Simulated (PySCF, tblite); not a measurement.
**C₅H₁₂BNO: geometry, infrared bands and NMR shifts**

What infrared bands and NMR shifts should C₅H₁₂BNO (`CC#[N+][BH2-]OCCC`) show?

The runs use tblite 0.8.0 and PySCF 2.14.0, with density-fitted response routines of our own; the level of theory stands in each step. All values are computed, except where a source is named. Atoms are numbered from 0 throughout.

## (1) Starting geometry

20 atoms, charge 0, multiplicity 1; geometry from: force field or distance geometry start.

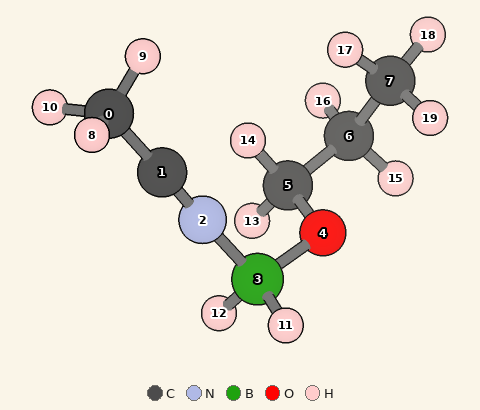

The starting geometry (carbon dark grey, nitrogen light blue, boron green, oxygen red, hydrogen pink), atoms numbered; sticks join atoms by distance.

## (2) Optimising the geometry with GFN2-xTB

What the job is given:

```
{"job": {"kind": "relax", "xc": "GFN2-xTB", "basis": "xTB"}, "charge": 0, "multiplicity": 1}
C      3.401100     1.070000     0.194300
C      2.348900     0.301000    -0.499700
N      1.537100    -0.330100    -1.047900
B      0.469700    -1.084500    -1.772700
O     -0.848400    -0.595100    -1.281300
C     -0.957700    -0.906000     0.074800
C     -2.254300    -0.447000     0.666900
C     -2.333100     1.056700     0.507600
H      4.212200     1.369700    -0.503300
H      2.905900     1.953600     0.633000
H      3.917800     0.440800     0.965300
H      0.552400    -0.939200    -2.950300
H      0.560600    -2.252400    -1.447200
H     -0.821100    -1.974700     0.281400
H     -0.147700    -0.295500     0.586900
H     -3.076800    -0.892800     0.056900
H     -2.389600    -0.740900     1.732200
H     -1.393400     1.529200     0.843500
H     -3.191300     1.463200     1.108300
H     -2.497400     1.284600    -0.561300
```

The run is started by

```sh
$ OMP_NUM_THREADS=1 python probes_run.py task.json out
```

The driver reads the jobs from task.json and runs them one after another.

What it wrote:

```text
step      E/eV     max force
  0    -680.86651    2.128
  1    -681.00137    3.743
  2    -681.02656    3.608
  3    -681.14642    0.558
  4    -681.17398    0.436
  5    -681.21396    0.754
  6    -681.23735    0.574
  7    -681.25508    0.407
  8    -681.26766    0.383
  9    -681.28397    0.434
 10    -681.30011    0.552
 11    -681.31380    0.381
 12    -681.32314    0.217
 13    -681.32790    0.175
 14    -681.33390    0.193
 15    -681.34022    0.165
 16    -681.34459    0.133
 17    -681.34750    0.110
 18    -681.35020    0.121
 19    -681.35300    0.123
 20    -681.35575    0.140
 21    -681.35810    0.120
 22    -681.36018    0.117
 23    -681.36230    0.135
 24    -681.36442    0.115
 25    -681.36617    0.086
 26    -681.36762    0.087
 27    -681.36901    0.122
 28    -681.37044    0.132
 29    -681.37192    0.100
 30    -681.37350    0.092
 31    -681.37535    0.108
 32    -681.37771    0.120
 33    -681.38028    0.138
 34    -681.38233    0.099
 35    -681.38367    0.089
 36    -681.38477    0.081
 37    -681.38580    0.084
 38    -681.38666    0.078
 39    -681.38736    0.062
 40    -681.38806    0.072
 41    -681.38889    0.067
 42    -681.38976    0.075
 43    -681.39053    0.081
 44    -681.39121    0.076
 45    -681.39197    0.081
 46    -681.39310    0.122
 47    -681.39464    0.109
 48    -681.39692    0.077
 49    -681.39780    0.057
 50    -681.39859    0.062
 51    -681.39911    0.062
 52    -681.39957    0.049
 53    -681.39990    0.046
 54    -681.40018    0.040
 55    -681.40044    0.040
 56    -681.40069    0.038
 57    -681.40091    0.036
 58    -681.40107    0.033
 59    -681.40117    0.027
 60    -681.40124    0.024
 61    -681.40132    0.026
 62    -681.40143    0.025
 63    -681.40155    0.027
 64    -681.40169    0.031
 65    -681.40184    0.031
 66    -681.40204    0.040
 67    -681.40229    0.037
 68    -681.40254    0.033
 69    -681.40272    0.030
 70    -681.40284    0.025
 71    -681.40296    0.027
 72    -681.40310    0.026
 73    -681.40326    0.028
 74    -681.40341    0.028
 75    -681.40356    0.030
 76    -681.40372    0.039
 77    -681.40389    0.035
 78    -681.40405    0.024
 79    -681.40417    0.020
 80    -681.40426    0.020
 81    -681.40433    0.019
 82    -681.40440    0.018
 83    -681.40446    0.019
 84    -681.40451    0.017
 85    -681.40455    0.013
 86    -681.40458    0.011
 87    -681.40462    0.013
 88    -681.40465    0.018
 89    -681.40469    0.016
 90    -681.40473    0.012
 91    -681.40476    0.012
 92    -681.40479    0.013
 93    -681.40484    0.019
 94    -681.40489    0.018
 95    -681.40495    0.017
 96    -681.40499    0.011
 97    -681.40501    0.012
 98    -681.40503    0.012
 99    -681.40506    0.013
100    -681.40509    0.014
101    -681.40511    0.011
102    -681.40513    0.010
103    -681.40515    0.012
104    -681.40518    0.012
105    -681.40521    0.015
106    -681.40524    0.027
107    -681.40526    0.069
108    -681.40531    0.018
109    -681.40540    0.065
110    -681.40557    0.130
111    -681.40581    0.162
112    -681.40613    0.140
113    -681.40650    0.075
114    -681.40696    0.087
115    -681.40751    0.160
116    -681.40808    0.162
117    -681.40849    0.091
118    -681.40878    0.042
119    -681.40906    0.070
120    -681.40932    0.167
121    -681.40960    0.140
122    -681.40990    0.093
123    -681.41026    0.038
124    -681.41041    0.044
125    -681.41077    0.065
126    -681.41096    0.046
127    -681.41105    0.027
128    -681.41110    0.019
129    -681.41115    0.020
130    -681.41120    0.039
131    -681.41127    0.021
132    -681.41132    0.015
133    -681.41138    0.025
134    -681.41146    0.024
135    -681.41158    0.024
136    -681.41172    0.024
137    -681.41187    0.030
138    -681.41201    0.040
139    -681.41216    0.032
140    -681.41234    0.033
141    -681.41255    0.035
142    -681.41274    0.034
143    -681.41288    0.026
144    -681.41297    0.022
145    -681.41303    0.034
146    -681.41308    0.034
147    -681.41312    0.024
148    -681.41314    0.007
```

Step by step: (not every step is listed)

| step | energy from step 0 (eV) | largest force (eV/Å) |
| --- | --- | --- |
| 0 | 0.0000 | 2.1282 |
| 1 | -0.1349 | 3.7432 |
| 2 | -0.1601 | 3.6077 |
| 3 | -0.2799 | 0.5583 |
| 4 | -0.3075 | 0.4358 |
| 5 | -0.3475 | 0.7543 |
| 6 | -0.3708 | 0.5736 |
| 7 | -0.3886 | 0.4065 |
| 8 | -0.4012 | 0.3829 |
| 21 | -0.4916 | 0.1205 |
| 34 | -0.5158 | 0.0993 |
| 47 | -0.5281 | 0.1095 |
| 60 | -0.5347 | 0.0237 |
| 73 | -0.5368 | 0.0277 |
| 86 | -0.5381 | 0.0110 |
| 99 | -0.5386 | 0.0128 |
| 112 | -0.5396 | 0.1403 |
| 125 | -0.5443 | 0.0653 |
| 138 | -0.5455 | 0.0401 |
| 143 | -0.5464 | 0.0260 |
| 144 | -0.5465 | 0.0222 |
| 145 | -0.5465 | 0.0341 |
| 146 | -0.5466 | 0.0336 |
| 147 | -0.5466 | 0.0239 |
| 148 | -0.5466 | 0.0073 |

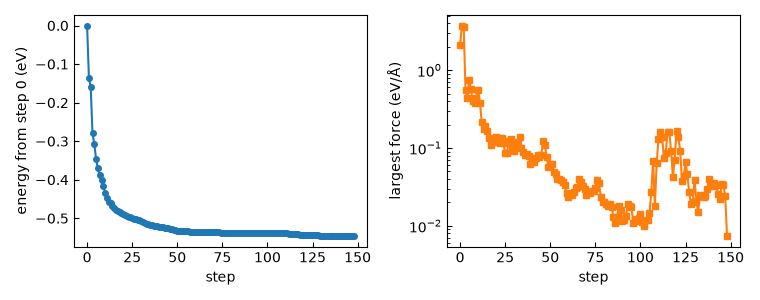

Energy and largest force along the relaxation.

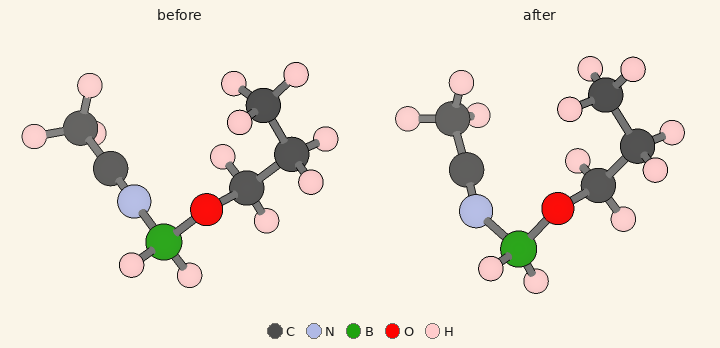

The geometry before (left) and after (right).

Close pairs (by a distance rule), those that changed most:

```csv
bond,before (Å),after (Å),change (Å)
N2–B3,1.495,1.594,+0.100
B3–O4,1.489,1.428,-0.061
C0–C1,1.477,1.431,-0.046
C7–H18,1.124,1.088,-0.036
C5–C6,1.497,1.530,+0.032
C0–H10,1.121,1.090,-0.031
C5–H14,1.136,1.110,-0.027
C6–H15,1.117,1.091,-0.026
```

The next job starts from the end point, and lists it.

## (3) Infrared spectrum with GFN2-xTB

What the job is given:

```
{"job": {"kind": "ir", "xc": "GFN2-xTB", "basis": "xTB"}, "charge": 0, "multiplicity": 1}
C      2.818825     1.122517     0.252974
C      2.181373     0.241587    -0.676550
N      1.696375    -0.453073    -1.453272
B      0.439633    -1.304021    -1.941889
O     -0.647628    -0.718107    -1.224240
C     -0.792193    -0.990693     0.132412
C     -2.063824    -0.327715     0.665445
C     -1.969452     1.191197     0.597539
H      3.764151     1.475277    -0.159900
H      2.168458     1.976818     0.442077
H      3.008042     0.597899     1.189648
H      0.350168    -1.084945    -3.099487
H      0.761341    -2.413708    -1.628609
H     -0.835225    -2.078694     0.307403
H      0.079574    -0.603686     0.699365
H     -2.903974    -0.665363     0.057590
H     -2.228728    -0.651986     1.695456
H     -1.183293     1.556424     1.257485
H     -2.909760     1.649754     0.895275
H     -1.739013     1.491197    -0.421454
```

What it wrote:

```text
mode    cm-1     km/mol
  1      20.2      2.39
  2      38.2      3.99
  3      61.7      0.02
  4      89.5      5.67
  5     120.6      1.12
  6     174.1      6.49
  7     205.0      3.04
  8     280.4      1.30
  9     293.2      5.26
 10     336.2      2.01
 11     352.5      3.24
 12     385.4     27.50
 13     438.0     18.58
 14     521.6     16.47
 15     781.3     13.03
 16     839.3     12.64
 17     885.6     68.14
 18     917.4      8.37
 19     939.7      6.31
 20     964.4     42.49
 21     983.6     24.93
 22     993.7     10.41
 23    1001.6     16.71
 24    1037.9    119.37
 25    1052.0    176.74
 26    1116.2      7.84
 27    1144.3     11.25
 28    1148.8     53.26
 29    1176.3     66.22
 30    1243.6      4.96
 31    1264.9      4.30
 32    1337.0      6.45
 33    1361.0     20.80
 34    1362.9     30.25
 35    1402.7      2.31
 36    1410.7     15.60
 37    1411.1     14.94
 38    1474.8      0.54
 39    1494.3      5.68
 40    1502.1      1.94
 41    1506.5      2.21
 42    2354.1     83.96
 43    2382.3    180.72
 44    2538.3    183.10
 45    2736.0    103.60
 46    2832.7     92.76
 47    2968.8     60.65
 48    2997.0      4.79
 49    3007.4      1.78
 50    3008.1      1.19
 51    3012.1     80.57
 52    3012.2      0.83
 53    3031.5     50.14
 54    3048.4     22.57
```

Which atoms move in the most intense modes:

| cm⁻¹ | km/mol | atoms |
| --- | --- | --- |
| 1038 | 119.4 | O4 20 %, H16 18 % |
| 1052 | 176.7 | H12 28 %, H11 26 % |
| 2354 | 84.0 | C1 54 %, N2 33 %, H12 11 % |
| 2382 | 180.7 | H12 83 % |
| 2538 | 183.1 | H11 93 % |
| 2736 | 103.6 | H14 88 % |
| 2833 | 92.8 | H13 89 % |
| 3012 | 80.6 | H17 74 %, H15 18 % |

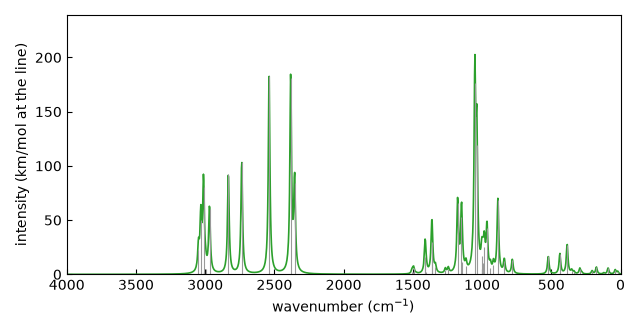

The infrared spectrum from these modes, unscaled. Lines are broadened to a width of 14 cm⁻¹ (Lorentzian).

## (4) Shielding tensors: PBE0/pcSseg-1

Same as in step 3 but for these lines:

```diff
@@ -1,2 +1,2 @@
-{"job": {"kind": "ir", "xc": "GFN2-xTB", "basis": "xTB"}, "charge": 0, "multiplicity": 1}
+{"job": {"kind": "nmr", "xc": "PBE0", "basis": "pcSseg-1"}, "charge": 0, "multiplicity": 1}
 C      2.818825     1.122517     0.252974
```

Method: GIAO PBE0/pcSseg-1 NMR shielding, non-relativistic, gas phase.

What it wrote:

```text
coarse grid: 16104 points
cycle   1  E = -351.9145666302  dE =  9.216e-01  |g| = 7.801e-01  |ddm| = 3.746e+00
cycle   2  E = -351.3290538936  dE =  5.855e-01  |g| = 1.796e+00  |ddm| = 2.608e+00
cycle   3  E = -352.0513445570  dE = -7.223e-01  |g| = 1.756e-01  |ddm| = 2.070e+00
cycle   4  E = -352.0576529148  dE = -6.308e-03  |g| = 8.027e-02  |ddm| = 1.975e-01
cycle   5  E = -352.0591619105  dE = -1.509e-03  |g| = 1.404e-02  |ddm| = 6.665e-02
cycle   6  E = -352.0592097698  dE = -4.786e-05  |g| = 3.738e-03  |ddm| = 1.511e-02
cycle   7  E = -352.0592132289  dE = -3.459e-06  |g| = 8.093e-04  |ddm| = 4.297e-03
final grid: 153912 points
cycle   8  E = -352.1148777732  dE = -5.153e-05  |g| = 1.073e-02  |ddm| = 3.222e-02
cycle   9  E = -352.1148637484  dE =  1.402e-05  |g| = 1.401e-02  |ddm| = 1.649e-02
cycle  10  E = -352.1149025737  dE = -3.883e-05  |g| = 1.965e-03  |ddm| = 1.016e-02
cycle  11  E = -352.1149033566  dE = -7.829e-07  |g| = 2.365e-04  |ddm| = 1.980e-03
cycle  12  E = -352.1149033677  dE = -1.106e-08  |g| = 9.109e-05  |ddm| = 2.728e-04
cycle  13  E = -352.1149033697  dE = -2.005e-09  |g| = 1.941e-05  |ddm| = 8.902e-05
cycle  14  E = -352.1149033697  dE = -6.833e-11  |g| = 1.068e-05  |ddm| = 2.144e-05
converged SCF energy = -352.1149033697

GIAO shielding tensors (ppm)
atom      isotropic    diamagn.    paramagn.     s11        s22        s33       span
  0 C      184.459     250.421     -65.962    176.202    177.819    199.355     23.154
  1 C       58.484     271.998    -213.515    -36.006    -27.730    239.188    275.194
  2 N       22.114     338.330    -316.216   -153.848   -107.627    327.816    481.664
  3 B      108.951     189.503     -80.552     95.777    106.115    124.960     29.183
  4 O      260.590     400.273    -139.683    163.678    272.148    345.944    182.266
  5 C      114.631     248.554    -133.923     87.082    113.003    143.807     56.725
  6 C      157.117     248.680     -91.563    147.299    154.186    169.867     22.567
  7 C      172.531     249.353     -76.821    155.238    175.783    186.573     31.335
  8 H       29.246      24.091       5.155     24.173     26.649     36.914     12.741
  9 H       29.110      31.066      -1.957     24.041     27.989     35.300     11.259
 10 H       29.169      29.429      -0.260     24.663     27.191     35.653     10.991
 11 H       28.769      30.283      -1.514     25.064     28.500     32.742      7.678
 12 H       28.654      30.884      -2.231     24.765     28.822     32.373      7.608
 13 H       27.886      32.137      -4.251     23.791     27.216     32.651      8.861
 14 H       28.718      37.726      -9.008     24.995     29.763     31.396      6.401
 15 H       29.858      30.543      -0.685     25.776     28.297     35.503      9.727
 16 H       30.338      31.247      -0.909     25.802     28.621     36.590     10.788
 17 H       31.401      33.299      -1.898     27.664     29.598     36.943      9.279
 18 H       30.657      29.135       1.522     25.912     27.991     38.069     12.157
 19 H       29.970      32.485      -2.515     25.233     30.136     34.542      9.309
```

It took 36 s on 1 thread of Arm Neoverse V1, shared host; peak memory 0.86 GiB.

The references, computed at this level on geometries of the same kind, shield at (ppm): ¹H TMS 31.72, ¹³C TMS 186.9, ¹⁵N NH3 267.7, ¹⁷O H2O 336.1, ¹¹B BF3·OEt2 100.1. Their shielding less the atom's gives the shift. The references are single molecules in the gas phase, so shifts against H2O, NH3, PH3, H3PO4 or CFCl3 are not on the usual liquid scales and can be off by tens of ppm. Atoms listed in one row are averaged.

```
        atoms                                 environment  σ (ppm)  δ (ppm)  δ scaled to CDCl3
           C1                       nitrilium-type carbon     58.5    128.4              123.4
           C5                         sp3 CH2 bonded to O    114.6     72.3               68.6
           C6                                     sp3 CH2    157.1     29.8               27.2
           C7                               methyl carbon    172.5     14.4               12.1
           C0                methyl carbon α to a nitrile    184.5      2.5                0.5
     H13, H14          hydrogen on an sp3 CH2 bonded to O    28.30     3.41               3.32
     H11, H12          hydrogen on a boron bonded to N, O    28.71     3.01                  –
  H8, H9, H10  hydrogen on a methyl carbon α to a nitrile    29.17     2.54               2.50
     H15, H16                      hydrogen on an sp3 CH2    30.10     1.62               1.63
H17, H18, H19                 hydrogen on a methyl carbon    30.68     1.04               1.09
           N2            donor nitrogen of a Lewis adduct     22.1    245.6                  –
           B3                   boron bonded to N, O, 2 H    109.0     -8.9                  –
           O4                       oxygen bonded to C, B    260.6     75.5                  –
```

The scaled column applies a straight-line fit of computed shieldings to shifts measured in CDCl3 (root-mean-square error 0.16 ppm for H, 1.9 ppm for C).

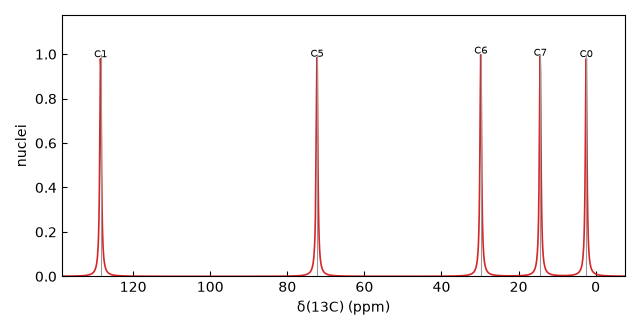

¹³C lines at the computed shifts, without couplings. Lines are broadened to a width of 0.50 ppm (Lorentzian).

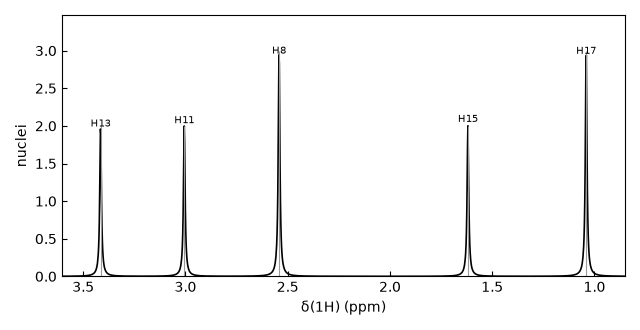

¹H lines at the computed shifts, without couplings. Lines are broadened to a width of 0.01 ppm (Lorentzian).

The run also stored atomic charges by several schemes (e):

```csv
atoms,Mulliken,IAO,Hirshfeld,ESP fit
C0,-0.20,-0.46,-0.06,-0.53
C1,0.19,0.24,0.18,0.44
N2,-0.34,-0.02,-0.02,-0.22
B3,0.33,-0.04,0.02,0.17
O4,-0.55,-0.45,-0.20,-0.36
C5,0.05,-0.03,0.00,0.07
C6,-0.25,-0.25,-0.07,0.05
C7,-0.29,-0.42,-0.12,-0.23
```

IAO charges:

C0 -0.46; C1 0.24; N2 -0.02; B3 -0.04; O4 -0.45; C5 -0.03; C6 -0.25; C7 -0.42; H8 0.20; H9 0.21; H10 0.20; H11 -0.01; H12 -0.04; H13 0.11; H14 0.07; H15 0.14; H16 0.13; H17 0.12; H18 0.14; H19 0.15

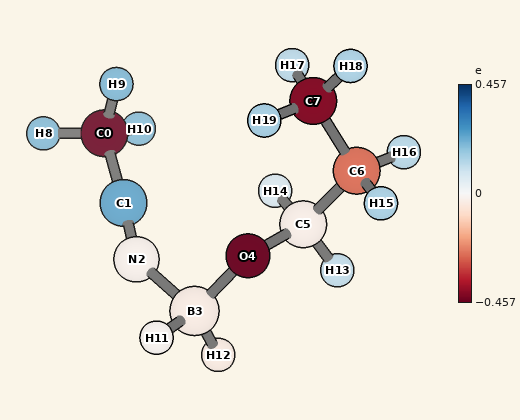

IAO charges, as colours on the atoms.

Mayer bond orders: C0–C1 1.07, C1–N2 2.66, N2–B3 0.53, B3–O4 0.93, O4–C5 0.94, C5–C6 1.04, C6–C7 1.05.

## (5) Outcome

```
                                                              quantity                             value
                             strongest single infrared mode (GFN2-xTB)             2538 cm⁻¹, 183 km/mol
                                          zero-point energy (GFN2-xTB)                    102.9 kcal/mol
                                ¹³C shifts against TMS (PBE0/pcSseg-1)  128.4, 72.3, 29.8, 14.4, 2.5 ppm
¹H shifts against TMS (PBE0/pcSseg-1, means over atoms taken as alike)  3.41, 3.01, 2.54, 1.62, 1.04 ppm
                                ¹⁵N shifts against NH3 (PBE0/pcSseg-1)                         245.6 ppm
                           ¹¹B shifts against BF3·OEt2 (PBE0/pcSseg-1)                          -8.9 ppm
                                ¹⁷O shifts against H2O (PBE0/pcSseg-1)                          75.5 ppm
```

What this shows: Over 148 steps the energy fell by 0.547 eV; of the close pairs, N2–B3 changed most, 1.495 to 1.594 Å. All 54 modes are real, so the xTB geometry is a minimum. The strongest single mode, at 2538 cm⁻¹, moves mainly H11. Unscaled tight-binding wavenumbers are off by several per cent, some by more. Its intensities can rank the bands wrongly. H13, H14 (mean) (hydrogen on an sp3 CH2 bonded to O) lies farthest downfield among hydrogen, at 3.41 ppm; its carbon carries O, an electronegative neighbour. At PBE0/pcSseg-1: The largest span, 482 ppm, is at N2, where the paramagnetic term is -316 ppm.
